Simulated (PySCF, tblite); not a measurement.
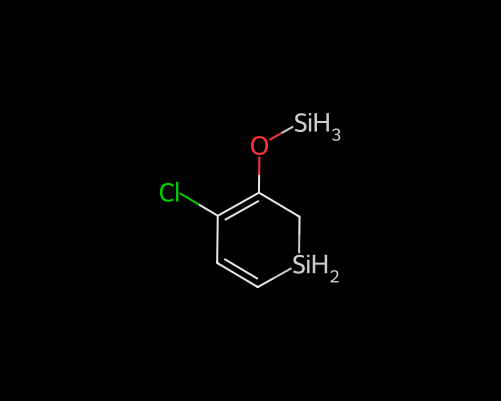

2D structure.

> Transcribe the drawing into SMILES.

[SiH3]OC1=C(Cl)C=C[SiH2]C1

> Give the formula, hydrogens included.

C5H9ClOSi2.

> An optimisation with GFN2-xTB gave a structure of which point group?

C1. Other conformers may differ.

The parts below concern this one geometry. Atoms keep their numbers from picture to picture. Computed geometry: GFN2-xTB optimisation. A GFN2-xTB frequency run at this geometry shows a minimum.

### Shape

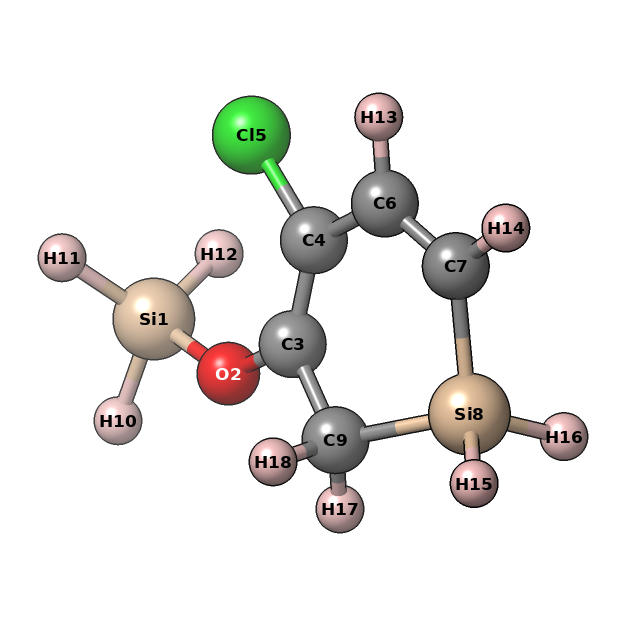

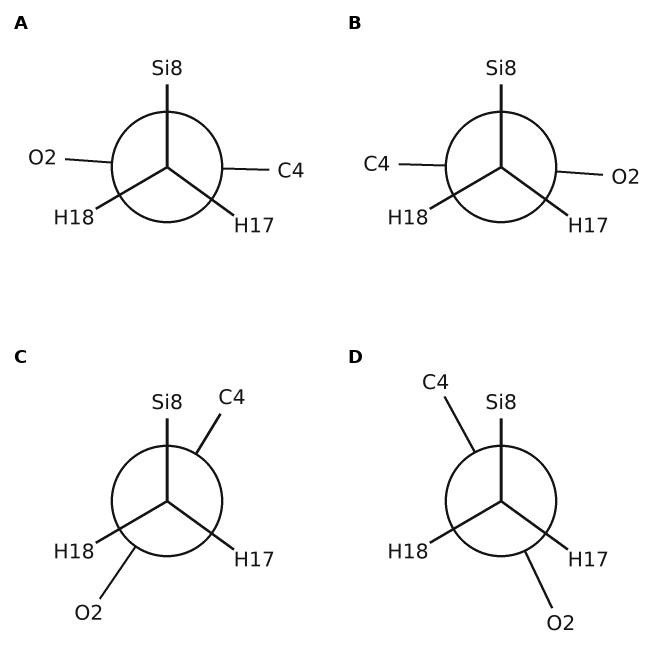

Distant atoms are faded towards the background colour. Bonds that would overlap in a projection are set slightly apart. A GFN2-xTB frequency run at this geometry shows a minimum.

> Which Newman projection shows the view along C9–C3, with C9 in front?

D. The torsion angle Si8–C9–C3–O2 is 154°, antiperiplanar (anti).

### NMR shielding

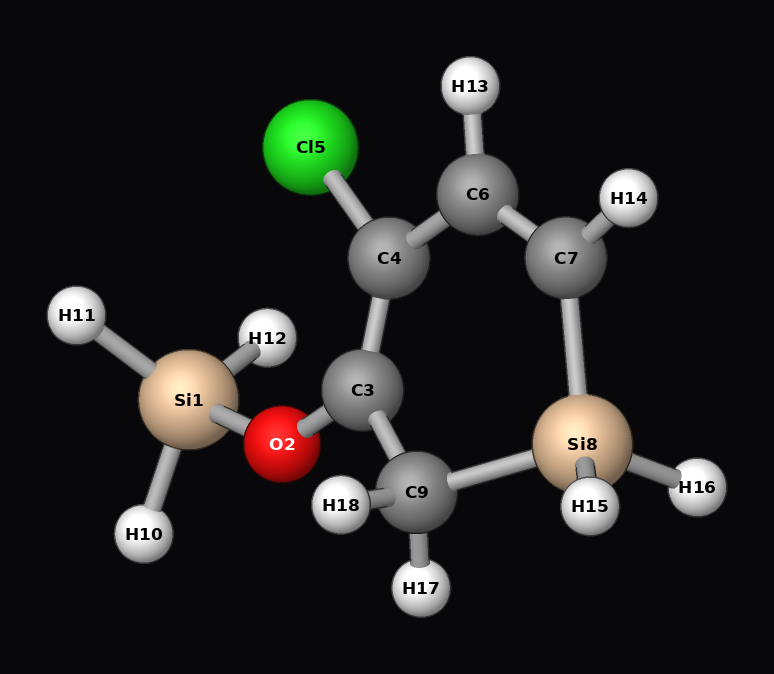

A GFN2-xTB frequency run at this geometry shows a minimum. Properties computed with GIAO PBE0/pcSseg-1 NMR shielding, non-relativistic, gas phase (PySCF 2.14.0). Principal shieldings σ11 ≤ σ22 ≤ σ33, span Ω = σ33 − σ11, skew κ = 3(σiso − σ22)/Ω.

Give the shielding tensors of the O atoms.

```tsv
atom	σ11	σ22	σ33	σiso	Ω	κ
O2	150.9	187.7	291.4	210.0	140.5	0.48
```

Shieldings and span in ppm.

### Electronic properties

A GFN2-xTB frequency run at this geometry shows a minimum. Level of theory: PBE0/pcSseg-1, gas phase (PySCF 2.14.0).

> What is the HOMO energy (Kohn–Sham orbital)?

−6.22 eV.

> Give the dipole moment at this level.

0.89 D.

> What is the LUMO energy (Kohn–Sham orbital)?

−1.35 eV.

### Ring current

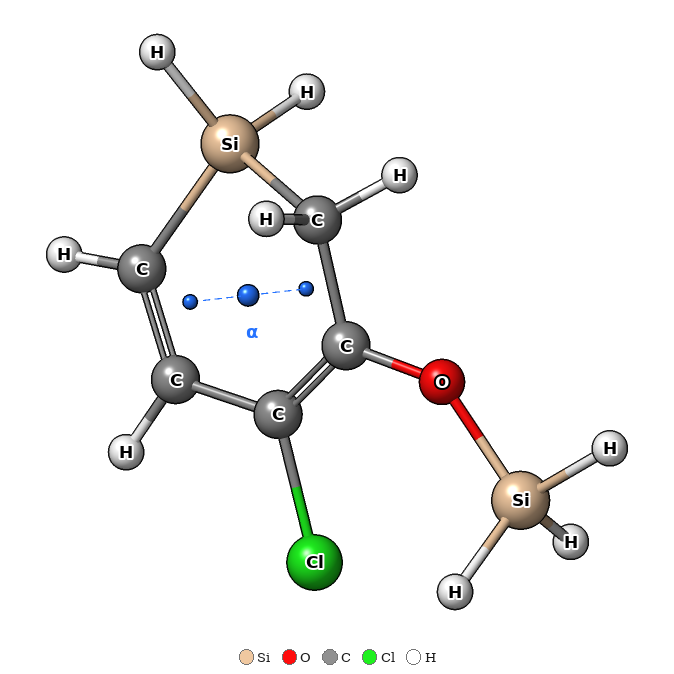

The small points mark where nucleus-independent chemical shifts (NICS) were computed: at the centre of each lettered ring and 1 Å above and below it. A GFN2-xTB frequency run at this geometry shows a minimum. Level of theory: GIAO PBE0/pcSseg-1 NMR shielding, non-relativistic, gas phase (PySCF 2.14.0).

Give NICS(0), NICS(1) and the out-of-plane component NICS(1)zz for each ring (means of the two sides).

```json
{"ring": "α", "members": "C5Si", "NICS(0)": "0.3", "NICS(1)": "−0.8", "NICS(1)zz": "5.1"}
```

Values in ppm.

> What do the values say about the ring currents?

Ring α: weak, as in a non-aromatic ring. NICS is one index among several.

The geometry is semi-empirical. Around Si such bond lengths and angles can be off by a tenth of an ångström or more and by several degrees, and values that hang on the shape move with them.

Wall-clock with 18 atoms in the input: PBE0/pcSseg-1 NMR shielding in PySCF, 2.2 min, on one thread of Intel Xeon at 2.5 GHz. The hosts were shared with other jobs.
